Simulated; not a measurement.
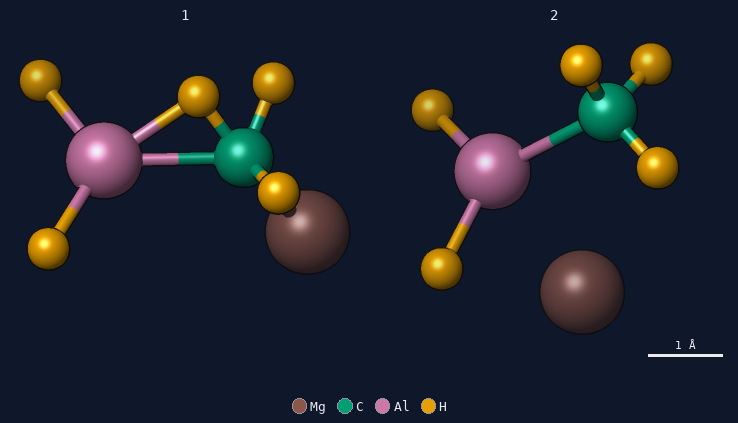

Two geometries of CH5AlMg, drawn at one scale. One is the start of a relaxation, the other its converged end. Style: ball-and-stick. Shown at a tilt.

The calculation used RKS PBE-D4/def2-SVP. Set-up: force threshold 0.03 eV/Å; at most 250 steps.

**Which of the two is the end point?**

Structure 2 is the relaxed one. The atom that moves furthest after the best rigid fit is the Mg atom (1.73 Å). By element the largest moves are Mg 1.73 Å, H 1.34 Å, C 0.90 Å, Al 0.44 Å. Among the contacts that change: C–Mg 2.087 → 3.942 Å, H–Mg 2.558 → 4.035 Å, Al–H 1.563 → 2.561 Å, Al–Mg 3.384 → 2.985 Å. Bonds break: C–Mg (2.09 → 3.94 Å). Among the angles between lasting bonds that change: Al–C–H 55.1° → 108.5°, H–C–H 60.8° → 106.9°, H–C–H 114.9° → 106.9°. Over 15 accepted moves (16 points after the start) the energy falls by 350.2 kJ/mol. Largest force component: 3.4 eV/Å at the start, 0.014 eV/Å at the end. The line search rejected the trial step at point 15 of the run, counted from 0. The run took 19 s on 2 threads of Arm Neoverse V2, on a shared host.
